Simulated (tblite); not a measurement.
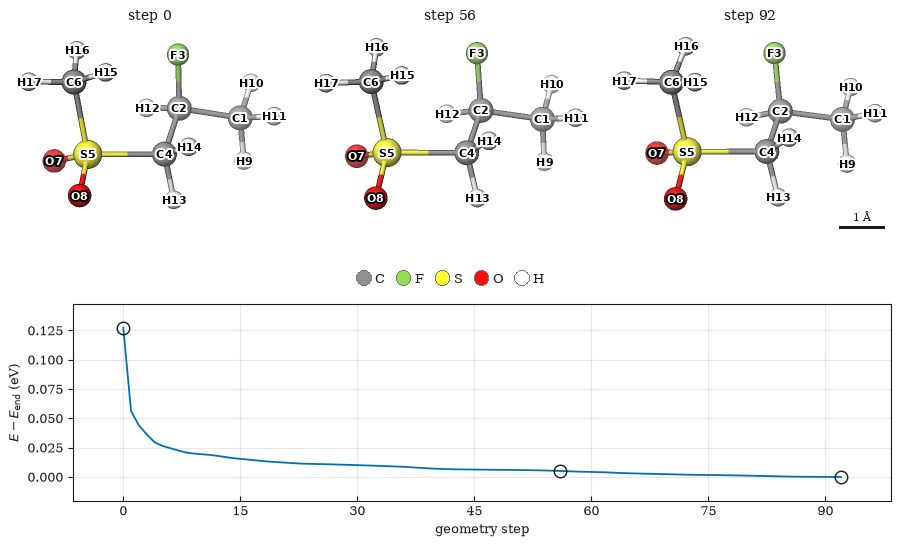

Frames of a relaxation of C4H9FO2S, marked on the history of the run. A ball-and-stick model, seen from a free direction.

Theory: GFN2-xTB geometry optimisation, gas phase in tblite. 

**Describe the path.**

The energy falls by 0.127 eV in 92 geometry steps. The largest move after the best rigid fit is that of H15, 0.45 Å. Largest moves by element: H 0.45 Å, F 0.27 Å, O 0.23 Å, C 0.16 Å, S 0.07 Å. Near-neighbour distances that change, for instance: C4–S5 1.783 → 1.832 Å, C2–F3 1.357 → 1.389 Å, C4–H13 1.114 → 1.086 Å, S5–C6 1.785 → 1.809 Å. Bond angles that change, for instance: O7–S5–O8 120.5° → 117.8°, C4–C2–H12 111.6° → 109.2°, F3–C2–H12 108.0° → 105.7°. From step 0 to 56: O8 moves most (0.19 Å), energy −0.122 eV. From step 56 to 92: H15 moves most (0.28 Å), energy −0.005 eV.
